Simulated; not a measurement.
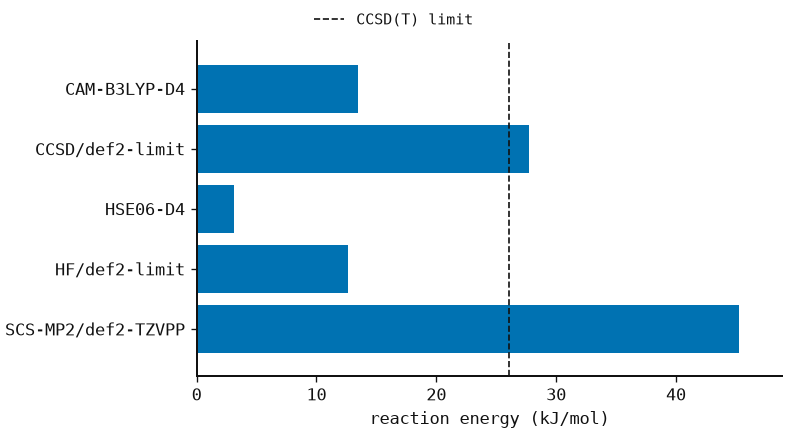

Electronic reaction energy of CH₃FO (OCF) + Cl ([Cl]) [doublet] → CH₂FO ([O]CF) [doublet] + HCl (Cl) (SMILES in brackets) at several levels (functionals in def2-TZVPP unless a basis is named), isolated molecules at PBE0-D4 triple-zeta geometries, minima by their frequencies, no zero-point or thermal terms. The line is frozen-core CCSD(T) at the basis limit (MP2 extrapolated from triple and quadruple zeta, plus CCSD(T) less MP2 in a smaller set). The distance of SCS-MP2/def2-TZVPP to the limit includes basis error.

Question: What do zero-point energy and temperature add?

Answer: Zero-point change −22.0 kJ/mol; at 298.15 K and 1 bar the CCSD(T) limit plus thermal terms gives an enthalpy of reaction of 5.8 and a free energy of 0.1 kJ/mol (harmonic PBE0-D4 modes, ideal gas).

Question: Which level comes closest to the line (CCSD(T) limit), and which misses most?

Answer: Closest CCSD/def2-limit (27.7 kJ/mol), against 26.0 kJ/mol; farthest HSE06-D4 (3.1 kJ/mol).
